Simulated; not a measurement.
# GaW2F: from a guess to a relaxed structure, part 2 of 3

Aim: relax a trial structure of GaW2F and see where it ends.

DFT PBE, scalar-relativistic, plane waves, PAW. The steps go on from the part before.

## 3. A loose first relaxation

input.yaml reads:

```yaml
crystal:
  lattice:
    - [3.91509122, 0.0, 0.0]
    - [-1.95754561, 3.39056846, 0.0]
    - [0.0, 0.0, 5.97575349]
  atoms:
    - { symbol: Ga, position: [0.0, 0.0, 0.5] }
    - { symbol: W, position: [0.33333333, 0.66666667, 0.5] }
    - { symbol: W, position: [0.66666667, 0.33333333, 0.5] }
    - { symbol: F, position: [0.0, 0.0, 0.0] }
basis:
  ecutwfc: 420
kpoints:
  mp_grid: { grid: [6, 6, 4] }
hamiltonian:
  xc: pbe
scf:
  occupations: { method: gaussian, width: 0.1 }
  lower_state_search: "off"
output:
  forces: true
  stress: true
  eigenvalues: true
relax:
  adjacent_minimum: "off"
  f_tol: 0.04
  max_steps: 70
  cell: { stress_tol: 0.4 }
```

Run with:

```
$ dft run input.yaml --threads 1 --pin off --max-ram 2560MiB --backend cpu --events-out ev --progress --plain --runs-dir out
```

What it wrote:

```text
Warning: RAYON_NUM_THREADS=1 ignored (pool sized by the plan → 1); use --threads N
Engine: dft, x86_64-unknown-linux-gnu
Pseudopotentials: kind: paw
Pseudopotential: Ga, paw, valence charge 13, recommended cutoff 420 eV (normal), Ga.paw
Pseudopotential: W, paw, valence charge 14, recommended cutoff 420 eV (normal), W.paw
Pseudopotential: F, paw, valence charge 7, recommended cutoff 420 eV (normal), F.paw
Functional definition: PBE
  parameter kappa = 0.804
  parameter beta = 0.06672455060314922
  exchange = pbe_x(kappa = kappa, mu = beta*pi^2/3)
  correlation = pbe_c(beta = beta)
Crystal: 4 atoms, lattice volume = 79.324 Å³
Basis set: ecut = 420 eV, 1531 PW (Γ), exchange–correlation on 54×54×80 points (8 copies of the dense FFT grid, shifted against one another)
Bands: 29, of which v1, the nominal top of the filled ones, is band 24 counted from 1 (23 counted from 0)
Symmetry: 24 space group operations
Space group: P6/mmm (ITA 191), of the structure as read, at distance tolerance 4.3e-5 Å
k-points: 21 of 144
Non-local potential: Ga, projectors of the file, l = 0: 2, l = 1: 2, l = 2: 3, l = 3: 1
Non-local potential: W, projectors of the file, l = 0: 3, l = 1: 2, l = 2: 2, l = 3: 1
Non-local potential: F, projectors of the file, l = 0: 2, l = 1: 2, l = 2: 1
PAW form: soft (Blöchl's): semilocal exchange-correlation on the pseudo side does not see the compensation charge
PAW one-centre angular grid: Ga, 590 points (default); XC on 64 Gauss nodes
PAW one-centre angular grid: W, 590 points (default); XC on 64 Gauss nodes
PAW one-centre angular grid: F, 110 points (default); XC on 64 Gauss nodes
Initial density: superposition of atomic densities (neutral atoms: chi_scale 0, normalization atom), corrected by the library's trained network
Initial wavefunctions: pseudopotential atomic-orbital guess
Functional: x = pbe(κ = 0.804, μ = 0.2195149727645171), c = pbe(β = 0.06672455060314922)
SCF iter   1: F=—  HF=-25346.422277 eV  |F-HF|=—  |Δ(HF+E_count)|=         —  Δρ=1.99e-2  dr2=6.46e-1  ethr=1.77e-3  ⟨swp⟩=6.8  Hψ=2869  notcnv=0
preconditioner: auto → LDOS  [metal: Δε(μ)=0.039 eV  Ē_g=10.294 eV  σ=0.100 eV  W_gap=0.21  n_scr=22 (ndim 8)  ℏωp=23.6 eV  f_vac=0.224  D(μ)=5.61/eV (n_scr^D=54)  β→1.0]
SCF iter   2: F=—  HF=-25346.354662 eV  |F-HF|=—  |Δ(HF+E_count)|=   6.76e-2  Δρ=1.06e-2  dr2=5.87e-2  ethr=1.35e-3  ⟨swp⟩=2.0  Hψ=859  notcnv=0
SCF iter   3: F=—  HF=-25346.361620 eV  |F-HF|=—  |Δ(HF+E_count)|=   6.96e-3  Δρ=7.68e-3  dr2=5.45e-2  ethr=1.22e-4  ⟨swp⟩=2.0  Hψ=1019  notcnv=0  defer=2
SCF iter   4: F=—  HF=-25346.351543 eV  |F-HF|=—  |Δ(HF+E_count)|=   1.01e-2  Δρ=2.64e-3  dr2=6.29e-3  ethr=1.14e-4  ⟨swp⟩=2.0  Hψ=1005  notcnv=0  defer=2
SCF iter   5: F=—  HF=-25346.349756 eV  |F-HF|=—  |Δ(HF+E_count)|=   1.79e-3  Δρ=6.30e-4  dr2=1.55e-4  ethr=1.31e-5  ⟨swp⟩=2.0  Hψ=877  notcnv=0  defer=2
SCF iter   6: F=—  HF=-25346.349924 eV  |F-HF|=—  |Δ(HF+E_count)|=   1.69e-4  Δρ=1.59e-4  dr2=1.41e-5  ethr=3.23e-7  ⟨swp⟩=2.0  Hψ=946  notcnv=0  defer=2
SCF iter   7: F=—  HF=-25346.350009 eV  |F-HF|=—  |Δ(HF+E_count)|=   8.46e-5  Δρ=2.82e-5  dr2=6.15e-7  ethr=2.95e-8  ⟨swp⟩=2.0  Hψ=827  notcnv=0  defer=1
SCF iter   8: F=—  HF=-25346.350009 eV  |F-HF|=—  |Δ(HF+E_count)|=   2.53e-7  Δρ=1.23e-5  dr2=1.61e-7  ethr=2.08e-10  ⟨swp⟩=8.0  Hψ=2832  notcnv=0
SCF iter   9: F=-25346.350009 eV  HF=-25346.350009 eV  |F-HF|=4.68e-9  |Δ(HF+E_count)|=   8.22e-9  Δρ=3.44e-6  dr2=6.96e-9  ethr=2.08e-10  ⟨swp⟩=4.9  Hψ=2093  notcnv=0
SCF 1 converged in 9 iterations: F = -25346.350009 eV  dr2 = 6.96e-9
relax step   1: F+E_penalty+E_count = -25346.35000930 eV  Δ(F+E_penalty+E_count) = +0.000e0 eV  max|allowed force component| = 3.701e-17 eV/Å  Δτ_max = 0.0000 Å  P = +63.606 GPa  Ω = 79.324 Å³  (9 SCF iters, dr2 threshold 1.00e-7 eV, accepted)
Crystal: 4 atoms, lattice volume = 86.564 Å³
Basis set: ecut = 420 eV, 1663 PW (Γ), exchange–correlation on 54×54×80 points (8 copies of the dense FFT grid, shifted against one another)
Initial density: handed on by an earlier stage of this run
Initial wavefunctions: those handed on with the density
SCF iter   1: F=—  HF=-25350.426359 eV  |F-HF|=—  |Δ(HF+E_count)|=         —  Δρ=3.57e-2  dr2=2.11e0  ethr=3.10e-3  ⟨swp⟩=7.0  Hψ=2815  notcnv=0
preconditioner: auto → LDOS  [metal: Δε(μ)=0.004 eV  Ē_g=9.844 eV  σ=0.100 eV  W_gap=0.03  n_scr=22 (ndim 8)  ℏωp=22.6 eV  f_vac=0.219  D(μ)=6.72/eV (n_scr^D=96)  β→1.0]
SCF iter   2: F=—  HF=-25350.184806 eV  |F-HF|=—  |Δ(HF+E_count)|=   2.42e-1  Δρ=2.08e-2  dr2=3.54e-1  ethr=3.10e-3  ⟨swp⟩=2.0  Hψ=860  notcnv=0  defer=3
SCF iter   3: F=—  HF=-25350.135775 eV  |F-HF|=—  |Δ(HF+E_count)|=   4.90e-2  Δρ=1.04e-2  dr2=1.94e-1  ethr=7.38e-4  ⟨swp⟩=2.6  Hψ=1045  notcnv=0  defer=1
SCF iter   4: F=—  HF=-25350.123473 eV  |F-HF|=—  |Δ(HF+E_count)|=   1.23e-2  Δρ=3.93e-3  dr2=1.77e-2  ethr=4.05e-4  ⟨swp⟩=1.9  Hψ=743  notcnv=0  defer=1
SCF iter   5: F=—  HF=-25350.126039 eV  |F-HF|=—  |Δ(HF+E_count)|=   2.57e-3  Δρ=1.42e-3  dr2=2.81e-3  ethr=3.70e-5  ⟨swp⟩=2.0  Hψ=816  notcnv=0  defer=3
SCF iter   6: F=—  HF=-25350.126020 eV  |F-HF|=—  |Δ(HF+E_count)|=   1.88e-5  Δρ=3.63e-4  dr2=1.29e-4  ethr=5.85e-6  ⟨swp⟩=1.5  Hψ=625  notcnv=0  defer=3
SCF iter   7: F=—  HF=-25350.126075 eV  |F-HF|=—  |Δ(HF+E_count)|=   5.41e-5  Δρ=1.28e-4  dr2=8.84e-6  ethr=2.69e-7  ⟨swp⟩=2.0  Hψ=954  notcnv=0  defer=3
SCF iter   8: F=—  HF=-25350.126077 eV  |F-HF|=—  |Δ(HF+E_count)|=   2.64e-6  Δρ=5.82e-5  dr2=2.95e-6  ethr=1.84e-8  ⟨swp⟩=2.1  Hψ=999  notcnv=0  defer=3
SCF iter   9: F=-25350.126077 eV  HF=-25350.126077 eV  |F-HF|=4.91e-8  |Δ(HF+E_count)|=   1.38e-7  Δρ=1.39e-5  dr2=7.67e-8  ethr=8.33e-10  ⟨swp⟩=5.1  Hψ=2982  notcnv=0
SCF 2 converged in 9 iterations: F = -25350.126077 eV  dr2 = 7.67e-8
relax step   2: F+E_penalty+E_count = -25350.12607740 eV  Δ(F+E_penalty+E_count) = -3.776e0 eV  max|allowed force component| = 7.401e-17 eV/Å  Δτ_max = 0.0000 Å  P = +33.253 GPa  Ω = 86.564 Å³  energy of the carried Pulay correction = -9.626e-3 eV  (9 SCF iters, dr2 threshold 4.00e-7 eV, accepted)
Crystal: 4 atoms, lattice volume = 91.607 Å³
Basis set: ecut = 420 eV, 1777 PW (Γ), exchange–correlation on 54×54×80 points (8 copies of the dense FFT grid, shifted against one another)
iter 1 solved again at ethr=1.15e-3 eV; its pass at ethr=3.10e-3 eV (dr2=5.51e-1 eV) is discarded
SCF iter   1: F=—  HF=-25352.400951 eV  |F-HF|=—  |Δ(HF+E_count)|=         —  Δρ=2.03e-2  dr2=5.50e-1  ethr=1.15e-3  ⟨swp⟩=1.1  Hψ=3958  notcnv=0
preconditioner: auto → LDOS  [metal: Δε(μ)=0.075 eV  Ē_g=9.293 eV  σ=0.100 eV  W_gap=0.40  n_scr=22 (ndim 8)  ℏωp=21.9 eV  f_vac=0.197  D(μ)=6.81/eV (n_scr^D=84)  β→1.0]
SCF iter   2: F=—  HF=-25352.320250 eV  |F-HF|=—  |Δ(HF+E_count)|=   8.07e-2  Δρ=5.37e-3  dr2=2.71e-2  ethr=1.15e-3  ⟨swp⟩=2.0  Hψ=816  notcnv=0
SCF iter   3: F=—  HF=-25352.317804 eV  |F-HF|=—  |Δ(HF+E_count)|=   2.45e-3  Δρ=4.00e-3  dr2=1.07e-2  ethr=5.64e-5  ⟨swp⟩=2.0  Hψ=1255  notcnv=0  defer=1
SCF iter   4: F=—  HF=-25352.317368 eV  |F-HF|=—  |Δ(HF+E_count)|=   4.36e-4  Δρ=1.15e-3  dr2=1.07e-3  ethr=2.23e-5  ⟨swp⟩=2.0  Hψ=959  notcnv=0  defer=1
SCF iter   5: F=—  HF=-25352.317306 eV  |F-HF|=—  |Δ(HF+E_count)|=   6.17e-5  Δρ=2.48e-4  dr2=4.39e-5  ethr=2.22e-6  ⟨swp⟩=2.0  Hψ=992  notcnv=0  defer=1
SCF iter   6: F=—  HF=-25352.317214 eV  |F-HF|=—  |Δ(HF+E_count)|=   9.23e-5  Δρ=1.26e-4  dr2=1.63e-5  ethr=9.15e-8  ⟨swp⟩=2.7  Hψ=1221  notcnv=0  defer=1
SCF iter   7: F=—  HF=-25352.317210 eV  |F-HF|=—  |Δ(HF+E_count)|=   3.83e-6  Δρ=2.63e-5  dr2=7.49e-7  ethr=3.40e-8  ⟨swp⟩=2.6  Hψ=982  notcnv=0  defer=1
SCF iter   8: F=-25352.317210 eV  HF=-25352.317210 eV  |F-HF|=7.15e-8  |Δ(HF+E_count)|=   1.70e-7  Δρ=1.23e-5  dr2=9.73e-8  ethr=8.33e-10  ⟨swp⟩=7.8  Hψ=3136  notcnv=0
SCF 3 converged in 8 iterations: F = -25352.317210 eV  dr2 = 9.73e-8
relax step   3: F+E_penalty+E_count = -25352.31721030 eV  Δ(F+E_penalty+E_count) = -2.191e0 eV  max|allowed force component| = 2.868e-16 eV/Å  Δτ_max = 0.0000 Å  P = +14.341 GPa  Ω = 91.607 Å³  energy of the carried Pulay correction = -1.613e-2 eV  (8 SCF iters, dr2 threshold 4.00e-7 eV, accepted)
[... from here on, the SCF cycles and remarks between the steps are left out ...]
relax step   4: F+E_penalty+E_count = -25353.21348755 eV  Δ(F+E_penalty+E_count) = -8.963e-1 eV  max|allowed force component| = 1.434e-16 eV/Å  Δτ_max = 0.0000 Å  P = +3.633 GPa  Ω = 92.535 Å³  energy of the carried Pulay correction = -1.768e-2 eV  (7 SCF iters, dr2 threshold 4.00e-7 eV, accepted)
relax step   5: F+E_penalty+E_count = -25353.56579207 eV  Δ(F+E_penalty+E_count) = -3.523e-1 eV  max|allowed force component| = 5.551e-17 eV/Å  Δτ_max = 0.0000 Å  P = +0.077 GPa  Ω = 89.921 Å³  energy of the carried Pulay correction = -1.499e-2 eV  (8 SCF iters, dr2 threshold 4.00e-7 eV, accepted)
relax step   6: F+E_penalty+E_count = -25353.82439949 eV  Δ(F+E_penalty+E_count) = -2.586e-1 eV  max|allowed force component| = 1.665e-16 eV/Å  Δτ_max = 0.0000 Å  P = -1.184 GPa  Ω = 85.993 Å³  energy of the carried Pulay correction = -1.053e-2 eV  (8 SCF iters, dr2 threshold 4.00e-7 eV, accepted)
relax step   7: F+E_penalty+E_count = -25354.05570589 eV  Δ(F+E_penalty+E_count) = -2.313e-1 eV  max|allowed force component| = 1.804e-16 eV/Å  Δτ_max = 0.0000 Å  P = -1.333 GPa  Ω = 81.527 Å³  energy of the carried Pulay correction = -5.108e-3 eV  (8 SCF iters, dr2 threshold 4.00e-7 eV, accepted)
relax step   8: F+E_penalty+E_count = -25354.24692111 eV  Δ(F+E_penalty+E_count) = -1.912e-1 eV  max|allowed force component| = 1.295e-16 eV/Å  Δτ_max = 0.0000 Å  P = -0.654 GPa  Ω = 76.909 Å³  energy of the carried Pulay correction = +8.631e-4 eV  (9 SCF iters, dr2 threshold 4.00e-7 eV, accepted)
relax step   9: F+E_penalty+E_count = -25354.34422239 eV  Δ(F+E_penalty+E_count) = -9.730e-2 eV  max|allowed force component| = 2.220e-16 eV/Å  Δτ_max = 0.0000 Å  P = +0.598 GPa  Ω = 72.386 Å³  energy of the carried Pulay correction = +7.079e-3 eV  (9 SCF iters, dr2 threshold 4.00e-7 eV, accepted)
relax step  10: F+E_penalty+E_count = -25354.34493076 eV  Δ(F+E_penalty+E_count) = -7.084e-4 eV  max|allowed force component| = 2.961e-16 eV/Å  Δτ_max = 0.0000 Å  P = -0.266 GPa  Ω = 72.555 Å³  energy of the carried Pulay correction = +6.803e-3 eV  (7 SCF iters, dr2 threshold 4.00e-7 eV, accepted)
relax step  11: F+E_penalty+E_count = -25354.53385066 eV  Δ(F+E_penalty+E_count) = -1.889e-1 eV  max|allowed force component| = 2.591e-16 eV/Å  Δτ_max = 0.0000 Å  P = +2.740 GPa  Ω = 72.555 Å³  stress off target by 4.22e0 GPa  SCF on the basis re-selected at this cell (its energy is not comparable with the rows above)  (8 SCF iters)
relax step  12: F+E_penalty+E_count = -25354.55439550 eV  Δ(F+E_penalty+E_count) = -2.054e-2 eV  max|allowed force component| = 2.220e-16 eV/Å  Δτ_max = 0.0000 Å  P = +0.774 GPa  Ω = 72.907 Å³  energy of the carried Pulay correction = -5.735e-4 eV  (7 SCF iters, dr2 threshold 4.00e-7 eV, accepted)
relax step  13: F+E_penalty+E_count = -25354.55541512 eV  Δ(F+E_penalty+E_count) = -1.020e-3 eV  max|allowed force component| = 1.850e-16 eV/Å  Δτ_max = 0.0000 Å  P = -0.064 GPa  Ω = 73.236 Å³  energy of the carried Pulay correction = -1.030e-3 eV  (6 SCF iters, dr2 threshold 4.00e-7 eV, accepted)
iter 1 solved again at ethr=1.27e-8 eV; its pass at ethr=3.10e-3 eV (dr2=6.09e-6 eV) is discarded
SCF iter   1: F=—  HF=-25354.556548 eV  |F-HF|=—  |Δ(HF+E_count)|=         —  Δρ=2.37e-4  dr2=2.29e-6  ethr=1.27e-8  ⟨swp⟩=3.6  Hψ=4475  notcnv=0
preconditioner: auto → Kerker (q_TF=auto, 2.543 Å⁻¹)  [metal: Δε(μ)=0.036 eV  Ē_g=9.488 eV  σ=0.100 eV  W_gap=0.20  n_scr=20 (ndim 8)  ℏωp=24.5 eV  f_vac=0.000  D(μ)=5.15/eV (n_scr^D=58)]
SCF iter   2: F=—  HF=-25354.556724 eV  |F-HF|=—  |Δ(HF+E_count)|=   1.75e-4  Δρ=1.19e-4  dr2=5.39e-7  ethr=4.78e-9  ⟨swp⟩=2.0  Hψ=891  notcnv=0
SCF iter   3: F=—  HF=-25354.556780 eV  |F-HF|=—  |Δ(HF+E_count)|=   5.60e-5  Δρ=1.61e-5  dr2=3.66e-8  ethr=1.12e-9  ⟨swp⟩=2.0  Hψ=911  notcnv=0
SCF iter   4: F=—  HF=-25354.556780 eV  |F-HF|=—  |Δ(HF+E_count)|=   7.24e-7  Δρ=3.05e-6  dr2=6.57e-9  ethr=7.62e-11  ⟨swp⟩=2.0  Hψ=902  notcnv=0
SCF iter   5: F=—  HF=-25354.556780 eV  |F-HF|=—  |Δ(HF+E_count)|=   1.14e-8  Δρ=2.26e-6  dr2=2.95e-9  ethr=1.37e-11  ⟨swp⟩=2.0  Hψ=823  notcnv=0
SCF iter   6: F=-25354.556780 eV  HF=-25354.556780 eV  |F-HF|=5.82e-11  |Δ(HF+E_count)|=   1.25e-8  Δρ=3.84e-7  dr2=2.21e-10  ethr=5.33e-12  ⟨swp⟩=4.0  Hψ=1905  notcnv=0
SCF 14 converged in 6 iterations: F = -25354.556780 eV  dr2 = 2.21e-10
relax step  14: F+E_penalty+E_count = -25354.55678027 eV  Δ(F+E_penalty+E_count) = -1.365e-3 eV  max|allowed force component| = 1.480e-16 eV/Å  Δτ_max = 0.0000 Å  P = -0.037 GPa  Ω = 73.236 Å³  stress off target by 1.04e-1 GPa  SCF on the basis re-selected at this cell (its energy is not comparable with the rows above)  (6 SCF iters)
basis re-selected at this cell: Δ(F+E_penalty+E_count) = -1.365e-3 eV, ΔP = +0.027 GPa vs the last step (what re-selecting the basis moved, of the pressure what is left beyond the Pulay correction that the steps carried, after the strain that the cell walked since its last selection, with what the two solves' SCF thresholds leave and, on support functions, any second-order correction that the steps lacked; it is no measure of the basis error at this ecutwfc). This SCF's stress stands 1.04e-1 GPa from its target on what of the cell is left free (relax.cell.stress_tol is 4.00e-1 GPa) and its largest allowed force component is 1.48e-16 eV/Å (relax.f_tol is 4.00e-2 eV/Å): within both
SCF converged after 6 iterations
Free energy (F): -25354.556780 eV
Harris-Foulkes:  -25354.556780 eV  (|F-HF|=5.82e-11)
Internal energy: -25354.531059 eV  (E = F + TS)
E sigma→0 (E₀):  -25354.543920 eV
Entropy (-TS):   -0.025721 eV (-6.430 meV/atom)
Fermi energy:    11.437250 eV
--- Per-component energies (eV) ---
  E_band       = -445.181135
  E_kinetic    = 1214.102694
  E_local      = -4640.942452  (includes V_loc(G=0)·N_el)
  E_nonlocal   = 506.584956
  E_hartree    = 1916.455927
  E_xc         = -675.812650
  E_vxc        = -628.852995  (∫ρ·V_xc dr)
  E_paw        = -19315.825870  (= ΣΔE_a)
  E_vpaw       = -728.987702  (= ΣTr[D̂ρ^β])
  E_aug_tail   = 0.001888  (compensation charges beyond the density's cutoff)
  E_ewald      = -4359.095551
  E_smearing   = -0.025721  (= −TS)
  E_closure    = 0.000000  (closes the sum)
  Σ components = -25354.556780   (vs F -25354.556780, Δ=0.00e0)
--- Forces (eV/Å), atoms counted from 1 ---
  atom   1  Ga     0.00000000     0.00000000     0.00000000
  atom   2  W     -0.00000000    -0.00000000     0.00000000
  atom   3  W      0.00000000     0.00000000     0.00000000
  atom   4  F      0.00000000    -0.00000000     0.00000000
  max |Σ_I F_I| component: 1.85e-17 eV/Å
--- Stress (GPa, compression-positive) ---
       -0.003544       0.000000      -0.000000
        0.000000      -0.003544      -0.000000
       -0.000000      -0.000000      -0.103687
  P = ⅓ Tr σ = -0.0369 GPa (-0.369 kbar)
--- Band table (eV; the first three rows and the last of 21) ---
  k-point 0: bands = ["-62.1028", "-61.9893", "-26.6034", "-26.6034", "-26.4492", "-26.2810", "-25.9120", "-25.9120", "-12.0885", "-2.6514", "-2.6514", "-2.5756", "-2.5756", "-2.4532", "4.0916", "4.8127", "6.3675", "6.3675", "9.5779", "9.9037", "9.9037", "11.1064", "11.1064", "11.2133", "11.2133", "12.2274", "13.5995", "13.5995", "15.0214"]
  k-point 1: bands = ["-62.1027", "-61.9892", "-26.6026", "-26.6026", "-26.4579", "-26.2877", "-25.9115", "-25.9115", "-12.0074", "-2.6648", "-2.6508", "-2.6508", "-2.5953", "-2.5953", "2.7552", "6.6435", "6.6435", "6.7344", "9.5307", "9.5307", "10.2648", "10.6542", "10.6542", "11.3436", "11.3436", "13.0255", "13.5295", "13.5295", "15.1639"]
  k-point 2: bands = ["-62.1026", "-61.9891", "-26.6019", "-26.6019", "-26.4666", "-26.2944", "-25.9110", "-25.9110", "-11.9231", "-2.8906", "-2.6503", "-2.6503", "-2.6147", "-2.6147", "2.2218", "7.0061", "7.0061", "8.0682", "9.0732", "9.0732", "10.3452", "10.3452", "11.3770", "11.3770", "11.4256", "12.8362", "13.4656", "13.4656", "14.1862"]
  k-point 20: bands = ["-62.0461", "-62.0461", "-26.6931", "-26.3808", "-26.3808", "-26.2608", "-26.2608", "-25.8137", "-11.9220", "-2.8770", "-2.6933", "-2.6933", "-2.6163", "-2.6163", "3.0499", "6.7807", "6.7807", "8.6596", "8.6596", "8.8656", "9.4345", "11.3512", "11.3512", "11.4110", "11.4110", "12.2744", "13.4821", "13.4821", "14.3796"]
--- Relaxed structure (12 steps of the walk, 12 accepted, 2 SCFs on fresh bases) ---
  F+E_penalty+E_count = -25354.55678027 eV   max|allowed force component| = 1.480e-16 eV/Å   (the final SCF, on the basis selected at the relaxed cell)
  cell:  # Å, volume = 73.2356 Å³
    - [4.647598877071755, 1.1699179920483693e-34, 0.0]
    - [-2.3237994385358776, 4.02493869414417, 0.0]
    - [0.0, 0.0, 3.9150220177419515]
  atoms:
    - { symbol: Ga, position: [-4.614963548987643e-35, -1.9888294872989547e-34, 0.49999999999999994] }
    - { symbol: W, position: [0.3333333333333333, 0.6666666666666666, 0.49999999999999994] }
    - { symbol: W, position: [0.6666666666666666, 0.3333333333333333, 0.49999999999999994] }
    - { symbol: F, position: [-9.688429568030916e-35, -1.8556984691829964e-34, 0.0] }
```

Wall time 2.2 min (1 thread of AMD EPYC, shared host); peak memory 0.44 GiB.

Step by step:

```csv
step,E - E(step 1) (eV/cell),largest force component (eV/Å),pressure (GPa),volume (Å³)
1,0.0000,0.0000,63.61,79.32
2,-3.7761,0.0000,33.25,86.56
3,-5.9672,0.0000,14.34,91.61
4,-6.8635,0.0000,3.63,92.53
5,-7.2158,0.0000,0.08,89.92
6,-7.4744,0.0000,-1.18,85.99
7,-7.7057,0.0000,-1.33,81.53
8,-7.8969,0.0000,-0.65,76.91
9,-7.9942,0.0000,0.60,72.39
10,-7.9949,0.0000,-0.27,72.55
11,-8.1838,0.0000,2.74,72.55
12,-8.2044,0.0000,0.77,72.91
13,-8.2054,0.0000,-0.06,73.24
14,-8.2068,0.0000,-0.04,73.24
```

Step 1 is the start. Steps 11, 14 each repeat the geometry before them on a plane-wave basis chosen anew, so the energy can jump there without any move.

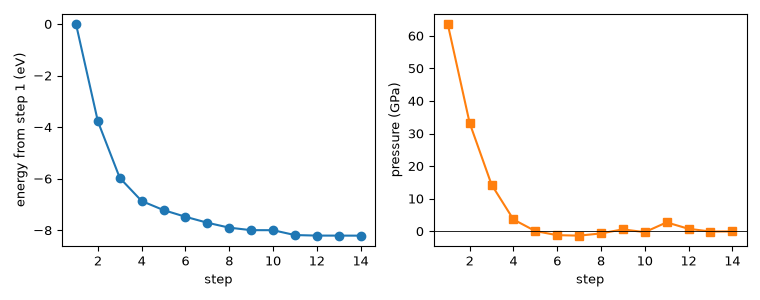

Energy and pressure along the relaxation.

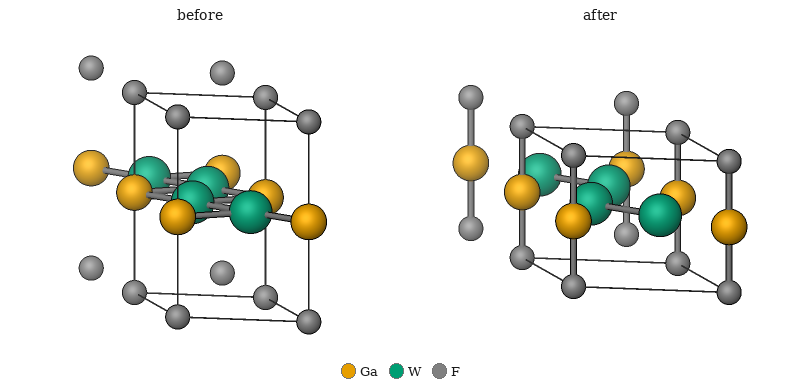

Before and after, at one scale.

|  | before | after | change |
| --- | --- | --- | --- |
| a (Å) | 3.915 | 4.648 | +18.7 % |
| b (Å) | 3.915 | 4.648 | +18.7 % |
| c (Å) | 5.976 | 3.915 | -34.5 % |
| volume (Å³/atom) | 19.83 | 18.31 | -7.7 % |
| shortest distance (Å) | 2.260 | 1.958 | -13.4 % |
| space group (0.01 Å) | P6/mmm | P6/mmm | same |

Forces and stress were held to the start's 24 operations: a distortion of lower symmetry was not tested.

[end of part 2 of 3]
